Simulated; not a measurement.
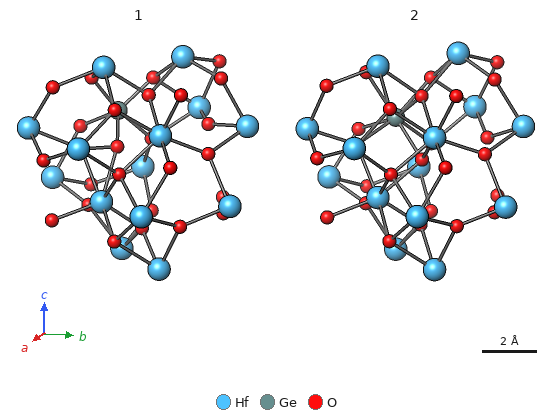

Two geometries of a defect cell of composition Hf30GeO64, drawn at one scale. One is the start of a relaxation, the other its converged end. Style: ball-and-stick. Shown: the atoms within 5.0 Å of the atom that moves most (axes of the cell of the calculation (origin shifted)), slightly off an axis.

These are results of DFT, PBEsol, PAW, plane waves, not measurements. Settings: plane-wave cutoff 420 eV; k-point mesh 1 × 1 × 1; mesh shifted by (0.25, 0.25, 0.25); no spin polarisation; atoms relaxed in a fixed cell; force threshold 0.03 eV/Å; at most 80 steps.

Q: Which of the two is the end point?

A: Structure 1 is the relaxed one. Over 32 accepted moves (39 points after the start) the energy falls by 4.121 eV per cell of the calculation. The largest force component goes from 2.3 to 0.022 eV/Å. The line search rejected the trial steps at points 3, 6, 20, 23, 34, 35, 37 of the run. The atom that moves furthest is an O atom (1.21 Å along [0 −3 1]). By element the largest moves are O 1.21 Å, Ge 0.61 Å, Hf 0.17 Å. The cell stays as it was. Near-neighbour distances that change, for instance: O–O 2.506 → 1.421 Å, Hf–O 2.254 → 2.904 Å, Ge–O 2.168 → 2.729 Å, Ge–O 2.126 → 2.679 Å. Bond angles that change, for instance: Hf–O–Ge 103.2° → 151.9°, O–Ge–O 134.9° → 93.5°, O–Ge–O 108.5° → 136.5°. Cost: 51 s on 1 × NVIDIA GB200 with 8 threads of Arm Neoverse-V2, peak memory 2.1 GiB.
